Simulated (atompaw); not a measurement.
Run report: Cr, pseudopotential generation

- system: chromium (Cr, Z = 24), core [Ar], reference valence 3d5 4s0.75 4p0.25, valence charge 6.
- method: PAW (atompaw) potential, PBEsol, scalar-relativistic, made with atompaw 4.2.0.5

**Summary**

- outcome: generated
- cutoffs needed: 21 Ry and 35 Ry (the cutoffs, on a coarse ladder, from which the occupation-weighted sum of valence levels, in a spherical-Bessel basis at the reference potential, stays within 10 and 1 mRy of its value at 400 Ry); ghost states and empty shells don't enter this sum
- ghost test: no ghost state below the valence levels in the s, p, d, f channels (spherical-Bessel basis up to 400 Ry, 20 bohr box)
- lowest eigenvalue of the overlap operator S in a Bessel basis (separate test): 0.037 (s channel)
- overlap eigenvalues printed by atompaw (projector basis): 0.00673, 0.121, 4.02, 9.1, 63, 503
- share of each valence orbital outside the PAW sphere: 4s 58 %, 4p 85 %, 3d 8 %
- range over which the phases arctan(r u′/u) at the test radius agree within 0.05 rad (a looser test near the poles than one of phase shifts): s: over the whole range computed; p: up to about 4.0 Ry; d: up to about 4.8 Ry
- valence energy, all-electron and PAW: −106.9181 and −106.9180 Ry
- hardware: 1 CPU thread, shared host
- wall time: 7.5 s

**Remarks**

The overlap operator is close to singular, which makes the set fragile in plane-wave runs.

**Input file**
```
Cr 24
GGA-PBESOL scalarrelativistic loggrid 1500 logderivrange -2 5 176
4 4 3 0 0 0
4 0 0.75
4 1 0.25
3 2 5
0 0 0
c
c
c
v
c
c
v
v
2
2.95 2.70 2.00 2.70
y
4.4
n
y
2.75
n
y
1
n
custom polynom vanderbiltortho gaussian
bessel
2.95
2.95
2.95
2.85
2.15
2.15
```

The lines that ask for output files, and the closing END, are left off the end of the input.

Command:
```bash
atompaw < Cr.input > Cr.log
```

**Output**
```
 Completed calculations for Cr (AE)

 Exchange-correlation type: GGA, Perdew-Burke-Ernzerhof modified (PBEsol)

 Radial integration grid is logarithmic
 r0 =   3.4351539E-04 h =   8.2443693E-03   n =      1500 rmax =   8.0000000E+01

 Scalar relativistic calculation

 AEatom converged in  45 iterations
   nz     =  24.00
   delta  =       3.669890432017E-16

 All Electron Orbital energies:
  n  l      occupancy      energy
  1  0      2.0000000E+00 -4.3178412E+02
  2  0      2.0000000E+00 -4.8999794E+01
  3  0      2.0000000E+00 -5.4493459E+00
  4  0      7.5000000E-01 -3.1423738E-01
  2  1      6.0000000E+00 -4.1205431E+01
  3  1      6.0000000E+00 -3.3598112E+00
  4  1      2.5000000E-01 -8.6175294E-02
  3  2      5.0000000E+00 -2.4187733E-01

 Total energy
   Total                    :    -2098.84925169625785

 ---
 Completed calculations for Cr (SC)

 Exchange-correlation type: GGA, Perdew-Burke-Ernzerhof modified (PBEsol)

 Radial integration grid is logarithmic
 r0 =   3.4351539E-04 h =   8.2443693E-03   n =      1500 rmax =   8.0000000E+01

 Scalar relativistic calculation

 SCatom converged in   4 iterations
   nz     =  24.00
   delta  =       3.268787836515E-16

 Valence Electron Orbital energies:
  n  l      occupancy      energy
   4  0      7.5000000E-01 -3.1423738E-01
   4  1      2.5000000E-01 -8.6175295E-02
   3  2      5.0000000E+00 -2.4187733E-01

 Total energy
   Total                    :    -2098.84925169637427
   Valence                  :     -106.91808801095371

 PAW parameters:
       lmax =            2
         rc =    2.9569757631778151
        irc =         1100
   rc_shape =    2.7005837523912666
    rc_vloc =    2.0069711706933631
    rc_core =    2.7005837523912666
   Vloc: truncated form - Vps(r)=A.sin(qr)/r for r<rc
   Projector type: polynomial pseudization + Vanderbilt ortho.
   Gaussian compensation charge shape with gausstol =   1.0000E-04

 Number of basis functions     6
 No.   n  nodes  l      Energy         Cp coeff         Occ
  1    4    3    0   -0.3142374E+00  0.1805507E+02  0.7500000E+00
  2  999    4    0    0.4400000E+01  0.2098427E+00  0.0000000E+00
  3    4    2    1   -0.8617529E-01  0.1522151E+03  0.2500000E+00
  4  999    3    1    0.2750000E+01  0.1037939E+01  0.0000000E+00
  5    3    0    2   -0.2418773E+00  0.5141436E+02  0.5000000E+01
  6  999    1    2    0.1000000E+01  0.2394462E+03  0.0000000E+00

 Eigenvalues of overlap operator (in the basis of projectors):
    1        6.73085378E-03
    2        1.21340994E-01
    3        4.02129298E+00
    4        9.09534728E+00
    5        6.29679957E+01
    6        5.02542323E+02

 Orbital leakage outside PAW augmentation regions
   orb  is_core?  %out_of_sphere
   1 0    T           0.00
   2 0    T           0.00
   3 0    T           0.01
   4 0    F          57.57
   2 1    T           0.00
   3 1    T           0.07
   4 1    F          84.95
   3 2    F           8.30

 Summary of PAW energies
   Total valence energy     :   -106.91804505257113
   Smooth energy            :     10.93200759679145
   One center               :   -117.85005264936258
   Smooth kinetic           :      7.95361043071353
   Vloc energy              :      0.58029052131476
   Smooth exch-corr         :     -1.92615745774658
   One-center xc            :    -93.07466207997453
```

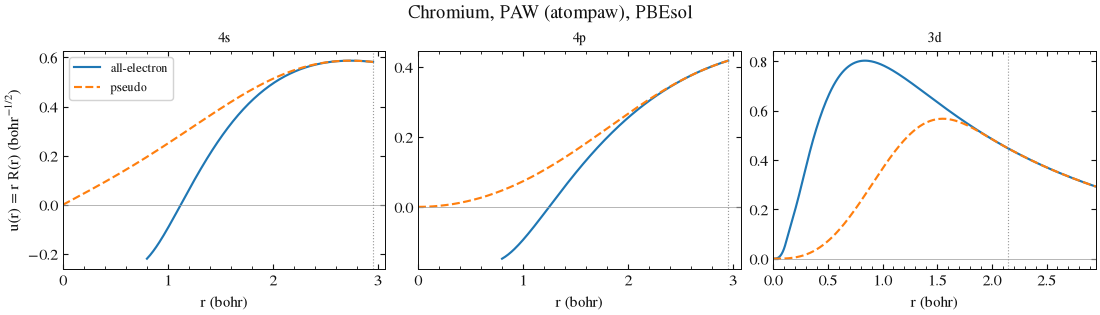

Pseudo-waves (dashed) against the all-electron radial functions (solid). Dotted lines mark the matching radii. The innermost oscillations of some all-electron curves aren't drawn. Pseudo-waves: 4s has no node; 4p has no node; 3d has no node.

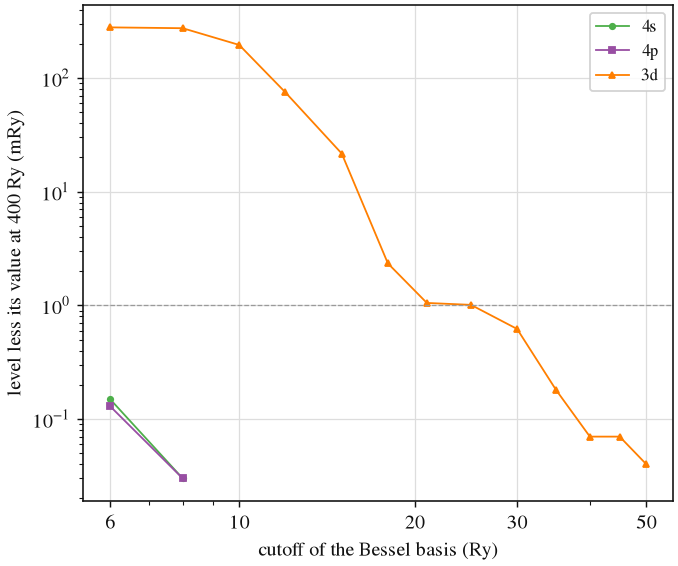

The pseudo-atom Hamiltonian at the reference potential is diagonalised in spherical Bessel functions (20 bohr box) up to the cutoff. Curves: distance of each valence level from its value at 400 Ry.

- Cutoffs for 10 and 1 mRy in the occupation-weighted sum of levels: 21 Ry and 35 Ry, on the ladder of cutoffs that was run.
- Cutoffs from which each level stays within 1 mRy: 4s: 6 Ry or less; 4p: 6 Ry or less; 3d: 30 Ry.
- Hardest occupied shell: 3d: its level needs 30 Ry to come within 1 mRy, against 6 Ry or less for 4s.

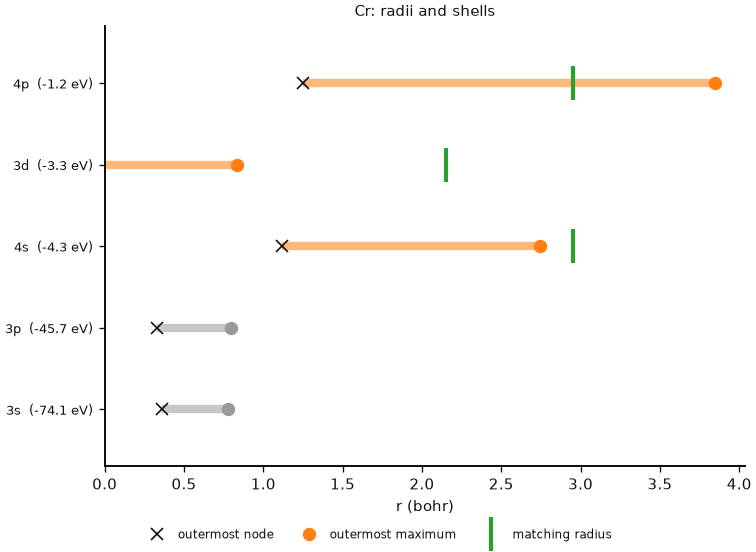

Outer shells of the all-electron reference atom: each bar runs from the outermost node (or the nucleus) to the outermost maximum of u(r); the tick is the radius chosen for the pseudo-wave. Shells without a tick have no pseudo-wave of their own. Levels, nodes and maxima are from ld1.x, scalar-relativistic.

- Radii against the shells: 4s: 2.95 bohr, outside the maximum; 3d: 2.15 bohr, outside the maximum; 4p: 2.95 bohr, between node and maximum.

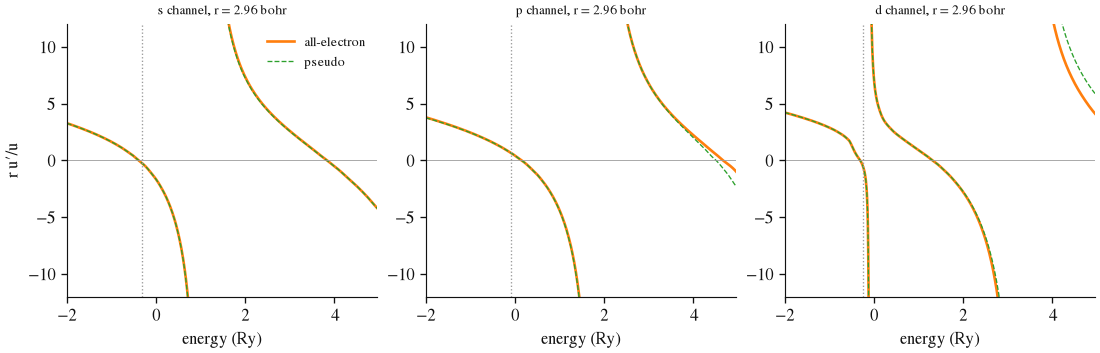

Logarithmic derivatives r u′/u at the test radius against energy, all-electron atom (solid) and pseudo-atom (dashed). Here u = r R(r). The dotted line marks the reference energy of the channel.

- Poles, where the radial function vanishes at the test radius: s: all-electron at 1.1 Ry, pseudo at 1.1 Ry; p: all-electron at 1.9 Ry, pseudo at 1.9 Ry; d: all-electron at -0.1 and 3.3 Ry, pseudo at -0.1 and 3.4 Ry.
- Ghost states: the plot shows none: pseudo and all-electron curves have the same branches in all channels drawn. The separate test gives: no ghost state below the valence levels in the s, p, d, f channels.
- Zeros of the logarithmic derivative: s: all-electron -0.4 and 3.8 Ry, pseudo -0.4 and 3.8 Ry; p: all-electron 0.1 and 4.7 Ry, pseudo 0.1 and 4.5 Ry; d: all-electron -0.3 and 1.3 Ry, pseudo -0.3 and 1.3 Ry.
